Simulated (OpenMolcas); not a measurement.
# BH2Cl (SMILES BCl): a chain of runs

We compute a series of 11 runs (HF/ANO-R0, CASSCF(12,10)/ANO-R1, PC-NEVPT2(12,10)/ANO-R1, CASPT2(12,10)/ANO-R1, CASPT2[IPEA 0](12,10)/ANO-R1, CASPT2(11,10)/ANO-R1) of BClH2. 

Program for the calculation: OpenMolcas 26.06.

1 further run of the same task is left out (set aside as unsound or not needed).

### 1 The molecule

BH2Cl: 4 atoms, total charge 0, spin state singlet. As SMILES, `BCl`. The shape is that of a PBE0-D4/def2-TZVP optimisation.

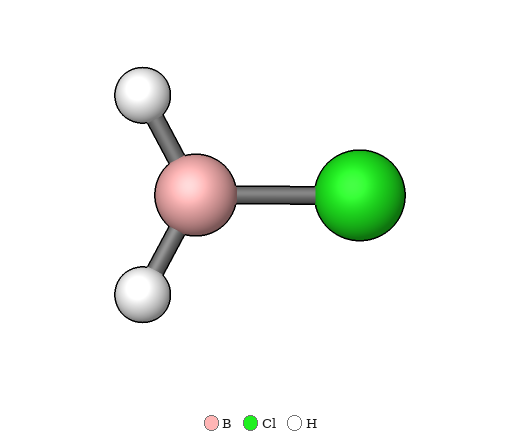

Viewed from a chosen angle; boron pink, chlorine green, hydrogen white.

### 2 The energy at HF/ANO-R0 (sfX2C) (run 1)

Contents of input.xyz:

```xyz
4

B     -0.116700     0.021700    -0.075300
Cl     1.365000    -0.395300     0.721200
H     -1.106200    -0.559500     0.240400
H     -0.086600     0.872800    -0.906600
```

Contents of step1.input:

```
>>> EXPORT MOLCAS_PRINT=2

&GATEWAY
  Coord=input.xyz
  Basis=ANO-R0
  Group=NoSym

&SEWARD

&SCF
  PrOrbitals=1
```

Command:

```sh
$ export MOLCAS_MEM=1860
$ pymolcas step1.input > step1.log
```

The program printed (excerpt; [...] marks lines left out):

```text
--- Start Module: gateway ---
[...]
--- Stop Module: gateway /rc=_RC_ALL_IS_WELL_ ---
--- Start Module: seward ---
[...]
      Basis functions           16
--- Stop Module: seward /rc=_RC_ALL_IS_WELL_ ---
--- Start Module: scf ---
[...]
       Convergence after   9 Iterations
[...]
::    Total SCF energy                               -486.5168058366
[...]
      Total spin, S                                     0.0000000000
[...]
      Total electronic charge=   24.000000
      Total            charge=   -0.000000
[...]
      Dipole Moment (debye):
      Origin of the operator (angstrom)=    0.9427   -0.2765    0.4942
                   X=  4.9396E-01               Y= -1.3889E-01               Z=  2.6540E-01           Total=  5.7768E-01
      Quadrupole Moment (debye*angstrom):
[...]
--- Stop Module: scf /rc=_RC_ALL_IS_WELL_ ---
[...]
```

Run time: 1.4 s. Hardware: 1 thread of Intel Xeon 6975P-C (Granite Rapids), shared host; peak memory 0.37 GiB.

### 3 The vertical excitations at CASSCF(12,10)/ANO-R1 (sfX2C, RICD fitting, 4 states averaged) (run 2)

input.xyz is that of step 2.

Contents of step2.inp:

```
>>> EXPORT MOLCAS_PRINT=2

&GATEWAY
 COORD = input.xyz
 BASIS = ANO-R0
 GROUP = NoSym

&SEWARD

&RASSCF
 FILEORB = $CurrDir/step1.ScfOrb
 SPIN = 1
 NACTEL = 12 0 0
 INACTIVE = 6
 RAS2 = 10
 CIROOT = 4 4 1
 ORBLISTING = Nothing
>>> COPY $Project.RunFile RUNFIL1
>>> COPY $Project.RasOrb INPORB

&GATEWAY
 COORD = input.xyz
 BASIS = ANO-R1
 GROUP = NoSym
 RICD

&SEWARD
>>> COPY $Project.RunFile RUNFIL2

&EXPBAS

&RASSCF
 FILEORB = $Project.ExpOrb
 SPIN = 1
 NACTEL = 12 0 0
 INACTIVE = 6
 RAS2 = 10
 CIROOT = 4 4 1
 ORBLISTING = Few
```

Command:

```sh
$ export MOLCAS_MEM=1860
$ pymolcas step2.inp > step2.log
```

The program printed (excerpt; [...] marks lines left out):

```text
--- Start Module: gateway ---
[...]
      Basis functions           16
[...]
      Number of active orbitals                 10
[...]
      Spin quantum number                      0.0
[...]
      Active orbitals                           10
[...]
      Number of CSFs                         13860
[...]
      Number of root(s) required                 4
[...]
      Convergence after  5 iterations
[...]
      Natural orbitals and occupation numbers for root  1
      sym 1:   1.998990   1.976742   1.981382   1.973628   1.964401   1.997039   0.043130   0.018041   0.028227   0.018420
      Natural orbitals and occupation numbers for root  2
      sym 1:   1.999110   1.969979   1.967744   1.979945   1.994010   1.011772   1.005525   0.020787   0.030708   0.020421
      Natural orbitals and occupation numbers for root  3
      sym 1:   1.997443   1.967229   1.979566   1.934825   1.445411   1.992683   0.564139   0.025615   0.069537   0.023553
[...]
::    RASSCF root number  1 Total energy:   -486.57753682
::    RASSCF root number  2 Total energy:   -486.42610662
[...]
      Basis functions           42
[...]
      Convergence after 20 iterations
[...]
      Natural orbitals and occupation numbers for root  1
      sym 1:   1.998751   1.983436   1.981573   1.977229   1.982790   1.995409   0.021169   0.015765   0.025835   0.018044
      Natural orbitals and occupation numbers for root  2
      sym 1:   1.997869   1.978009   1.964888   1.968296   1.993605   1.014476   1.005496   0.020381   0.033842   0.023137
      Natural orbitals and occupation numbers for root  3
      sym 1:   1.996600   1.979044   1.993782   1.952598   1.334911   1.978789   0.669865   0.019341   0.052933   0.022138
      Natural orbitals and occupation numbers for root  4
      sym 1:   1.995157   1.964219   1.996096   1.011582   1.992436   1.968021   1.001970   0.010274   0.036386   0.023859
      ************************************************************************************************************************
      *                                                    Final results                                                     *
[...]
::    RASSCF root number  1 Total energy:   -486.86208978
::    RASSCF root number  2 Total energy:   -486.67001298
::    RASSCF root number  3 Total energy:   -486.58156654
::    RASSCF root number  4 Total energy:   -486.57022817
[...]
      Total electronic charge=   24.000000
      Total            charge=   -0.000000
[...]
```

It took 23 s on 1 thread of Intel Xeon 6975P-C (Granite Rapids), shared host; peak memory 0.37 GiB.

The roots found:

```csv
excited state,energy (eV)
1,5.227
2,7.633
3,7.942
```

Run 3 isn't shown in full; the table further down has it.

### 4 The distorted shape: a single-point energy at PC-NEVPT2(12,10)/ANO-R1 (sfX2C, RICD fitting, pt2 variant PC-NEVPT2) (run 4)

Contents of step4.input:

```
* BClH2 NEVPT2
>>> EXPORT MOLCAS_PRINT=2

&GATEWAY
  Coord
  4
  angstrom
  B        0.031484      -0.020004       0.004357
  Cl       1.365000      -0.395300       0.721200
  H       -0.958016      -0.601204       0.320057
  H        0.061584       0.831096      -0.826943
  Basis = ANO-R1
  Group = NoSym
  RICD

&SEWARD

&RASSCF
  FileOrb = $CurrDir/step2.RasOrb
  Spin = 1
  Nactel = 12 0 0
  Inactive = 6
  Ras2 = 10
  OrbListing = Few

&CASPT2
  PC-NEVPT2
```

Command:

```sh
$ export MOLCAS_MEM=1860
$ pymolcas step4.input > step4.log
```

The program printed (excerpt; [...] marks lines left out):

```text
--- Start Module: gateway ---
[...]
--- Stop Module: gateway /rc=_RC_ALL_IS_WELL_ ---
[...]
      Basis functions           42
[...]
--- Start Module: rasscf ---
[...]
      Number of active orbitals                 10
[...]
      Spin quantum number                      0.0
[...]
      Active orbitals                           10
[...]
      Number of CSFs                         13860
[...]
      Number of root(s) required                 1
[...]
      Convergence after 43 iterations
[...]
      printout of CI-coefficients larger than  0.05 for root  1
      energy=    -486.861021
      conf/sym  1111111111     Coeff  Weight
             1  2222220000  -0.97936 0.95915
           120  22u22d0u0d  -0.05467 0.00299
           216  2222022000   0.05840 0.00341
           466  2220222000   0.05306 0.00282
           480  2220220020   0.05511 0.00304
           969  222uu2d0d0  -0.06970 0.00486
      Natural orbitals and occupation numbers for root  1
      sym 1:   1.997920   1.999687   1.985641   1.970384   1.981319   1.981649   0.024599   0.013447   0.023862   0.021492
      ************************************************************************************************************************
      *                                                    Final results                                                     *
[...]
::    RASSCF root number  1 Total energy:   -486.86102116
[...]
      Total electronic charge=   24.000000
      Total            charge=   -0.000000
[...]
      Dipole Moment (debye):
      Origin of the operator (angstrom)=    0.9830   -0.2878    0.5158
                   X=  1.6814E-01               Y= -5.6587E-02               Z=  9.9505E-02           Total=  2.0341E-01
      Quadrupole Moment (debye*angstrom):
[...]
--- Stop Module: rasscf /rc=_RC_ALL_IS_WELL_ ---
[...]
--- Start Module: caspt2 ---
[...]
      E2 (Variational):          -0.1446396718
[...]
      E2 (Variational):          -0.1424487824
      Total energy:            -487.0034699463
[...]
      Reference weight:           0.95364
[...]
::    PC-NEVPT2 Root  1     Total energy:   -487.00566084
[...]
--- Stop Module: caspt2 /rc=_RC_ALL_IS_WELL_ ---
[...]
```

Wall time 17 s (1 thread of Intel Xeon 6975P-C (Granite Rapids), shared host); peak memory 0.085 GiB.

Runs 5 to 10 aren't shown in full; the table further down has their settings and results.

(Continued in part 2 of 2.)
